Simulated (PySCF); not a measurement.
**C₂H₆O₄W (SMILES C[O][W](=[O])(=[O])[O]C): density, localisation and related maps**

Input

```
{"job": {"kind": "uv", "xc": "CAM-B3LYP", "basis": "def2-SVPD", "ip": true, "nstates": 10}, "charge": 0, "multiplicity": 1}
W      0.545689    -0.015689     0.373105
O      0.594472     0.058756     2.079828
O      2.169877    -0.133236    -0.144229
O     -0.233798     1.535327    -0.311547
C     -0.228955     2.933376    -0.277011
H     -0.315443     3.301223     0.758700
H     -1.085965     3.306676    -0.858337
H      0.699238     3.328756    -0.721414
O     -0.401141    -1.527244    -0.173689
C     -0.419146    -2.926079    -0.172642
H      0.521677    -3.330495    -0.580986
H     -1.254967    -3.271868    -0.799915
H     -0.560906    -3.311633     0.850328
```

Run with:

```sh
OMP_NUM_THREADS=1 python probes_run.py task.json out
```

Geometry: PBE0-D3(BJ)/def2-SVP; core potentials replace the inner electrons of W.

All numbers below come from CAM-B3LYP/def2-SVPD, SCF density, gas phase, scalar-relativistic core potentials on the heavy atoms (PySCF 2.14.0).

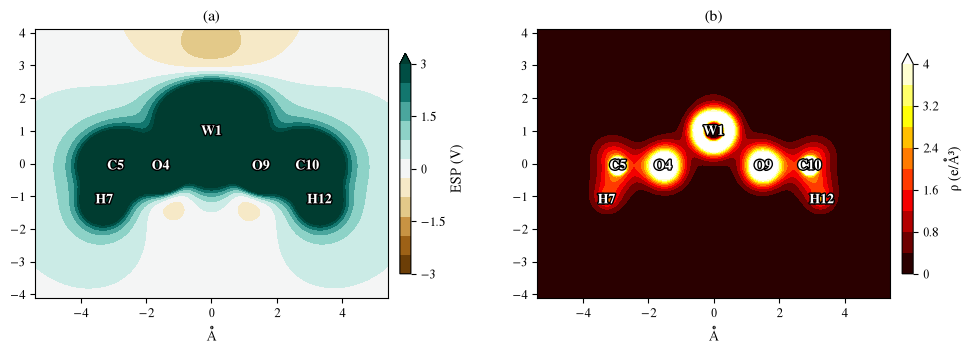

Figure 1. (a) molecular electrostatic potential; (b) electron density on the plane of atoms O9, C10 and H12.

**What does the map show?**

Atoms in the plane: W, O, C and H.
C–O (1.40 Å): the density is about 2.1 e/Å³ at the midpoint, with its minimum of 1.7 e/Å³ about 0.5 Å from C.
C–H (1.10 Å): the density is about 2 e/Å³ at the midpoint.
W–O (1.87 Å): ρ at the midpoint is about 1.1 e/Å³.
In this plane, outside the dense part of the molecule, the potential is most negative (−1.0 V) near O2, which lies off the plane.

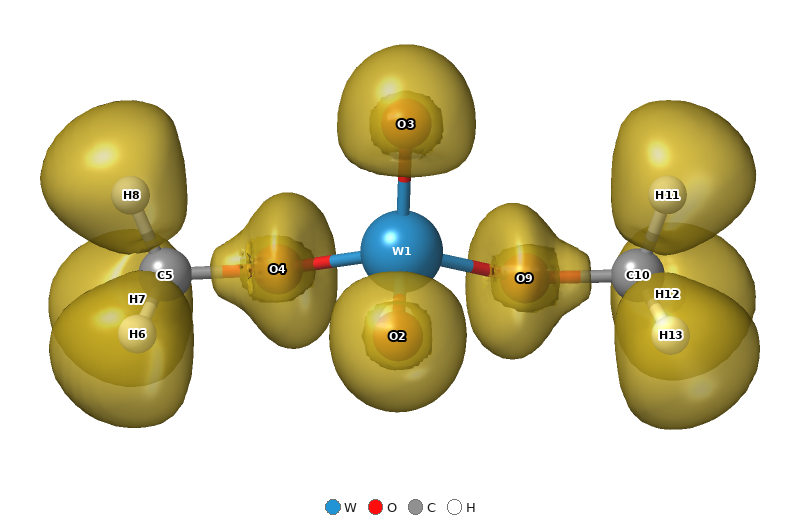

Figure 2. Isosurface of the electron localisation function at 0.75 (yellow), seen from one side. Core shells and regions of very low density are left out.

**Identify the bonds, lone pairs and shells in this picture.**

The surface consists of six regions around hydrogen nuclei, two regions on O in which the atom's valence shell and bonds are merged and two regions wrapped around O (the valence shell of each). Profiles from the grid: C–O (1.40 Å): the ELF peaks at about 0.90 between the atoms, as expected for a polar covalent bond. W–O (1.71 Å): the ELF peaks at about 0.80 in the valence shell of O, 0.5 Å from its nucleus, and is about 0.35 at the midpoint.

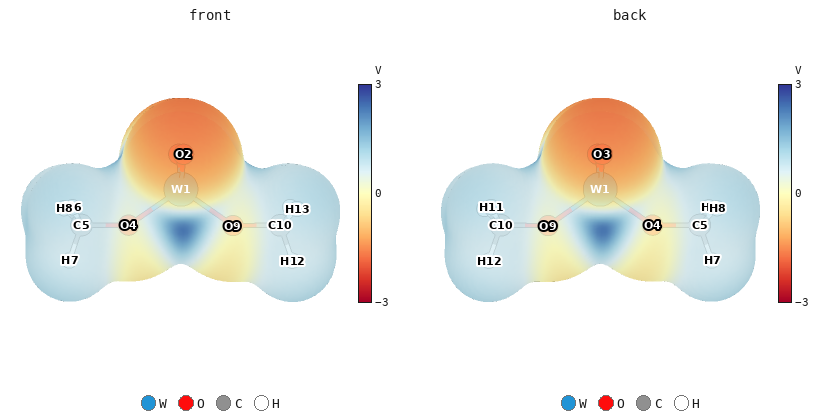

Figure 3. The molecular electrostatic potential painted on the density surface at 0.002 e/bohr³, seen from the front and from behind; red is negative and blue positive.

**Where is the surface potential most negative and most positive?**

The most negative region (about −1.6 V) lies over O2 and O3, the most positive (about +2.2 V) over W1.

**What dipole moment does the calculation give?**

Its dipole moment is 3.32 D.

The TDDFT CAM-B3LYP/def2-SVPD run behind this (13 atoms in its input) took 8.7 min of wall time on one thread of Intel Xeon at 2.7 GHz, with a peak memory of 1.3 GiB. The host was shared with other jobs, which can slow a run.
